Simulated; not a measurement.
# ClH3OSi3: what the fields show

Input file:

```
crystal:
  periodic: [false, false, false]
  atoms:
    - {symbol: Cl, position_ang: [-1.973280, -0.281477, -0.178406]}
    - {symbol: O, position_ang: [2.411730, -1.219671, 0.396551]}
    - {symbol: Si, position_ang: [-0.005102, -0.444572, -0.848738]}
    - {symbol: Si, position_ang: [1.968358, 0.401976, 0.432090]}
    - {symbol: Si, position_ang: [1.232345, -2.329572, -0.186116]}
    - {symbol: H, position_ang: [-0.012703, -0.219569, -2.331951]}
    - {symbol: H, position_ang: [0.702914, -3.130819, 0.956696]}
    - {symbol: H, position_ang: [1.872370, -3.255904, -1.168368]}
basis:
  gaussian: {orbitals: def2-TZVPD}
hamiltonian: {xc: {name: PBE0}}
output: {forces: true, orbitals: {seedname: orbitals}}
```

Launched as:

```sh
dft run input.yaml --threads 2 --pin off --max-ram 4350MiB --events-out events.jsonl --progress --plain --runs-dir runs
```

Geometry: PBE0-D3(BJ)/def2-SVP.

The calculation used isolated molecule in a Gaussian basis; Kohn-Sham density functional theory, functional PBE0.

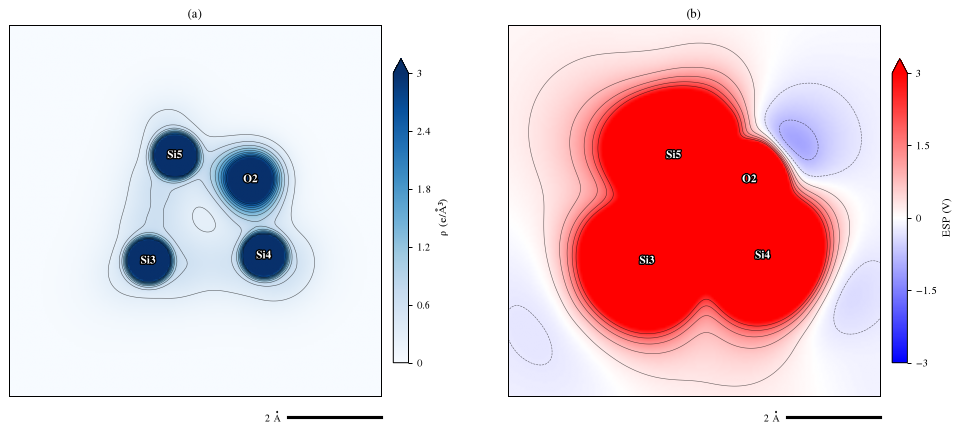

Figure 1. (a) electron density; (b) electrostatic potential on the plane of atoms Si4, Si3 and Si5.

> What does the map show?

- Atoms in the plane: O and Si.
- Si–O (1.68 Å): the density is about 1.1 e/Å³ at the midpoint.
- Si–Si (2.35 Å): ρ at the midpoint is about 0.61 e/Å³.
- Si–Si (2.50 Å): ρ is about 0.5 e/Å³ halfway.
- In this plane, outside the dense part of the molecule, the potential is most negative (−1.1 V) near O2.

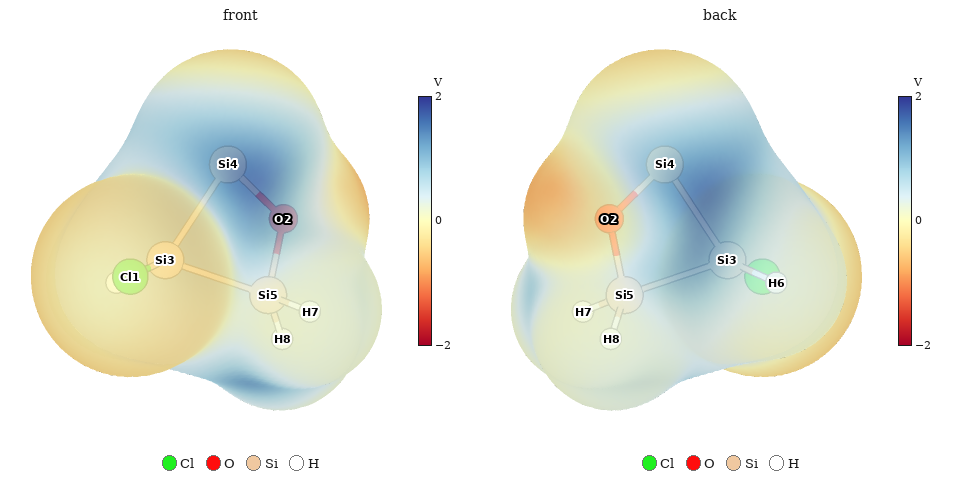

Figure 2. The electrostatic potential painted on the density surface at 0.001 e/bohr³, seen from the front and from behind; the colour scale runs from red (negative) to blue (positive).

> Which sites attract a positive test charge, and which a negative one?

A positive charge is drawn to the negative regions and a negative charge to the positive ones. The most negative region (about −0.7 V) lies over O2, the most positive (about +1.6 V) over Si4.

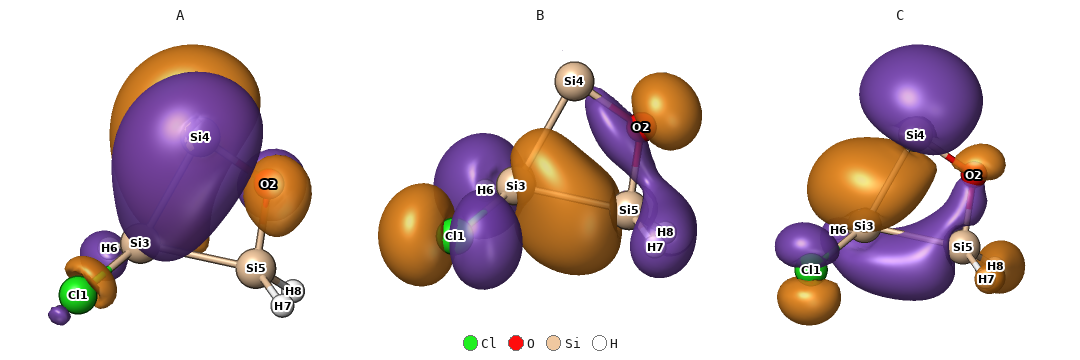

Figure 3. Three frontier orbitals at ±0.08 Å⁻³ᐟ² (orange and purple are the two phases), in no order.

> Order the three orbitals by energy and name them.

B is the HOMO−1 (−8.07 eV). By Hirshfeld shares it lies mainly on Si3 (about 25 %), Cl1 (about 20 %), Si5 (about 20 %), O2 (about 15 %) and H6 (about 10 %). C is the HOMO (−6.25 eV). By Hirshfeld shares it lies mainly on Si4 (about 50 %), Si3 (about 25 %), Si5 (about 10 %) and Cl1 (about 5 %). A is the LUMO (−2.92 eV). It lies mainly on Si4 (about 70 %), Si3 (about 10 %) and O2 (about 10 %).

> What is the HOMO–LUMO gap?

3.33 eV between the orbital energies.

The run behind this (8 atoms in its input) took 8.1 s on 2 threads of Intel Xeon 6975P-C (Granite Rapids). The host was shared, so the time is rough. The program was a development build.
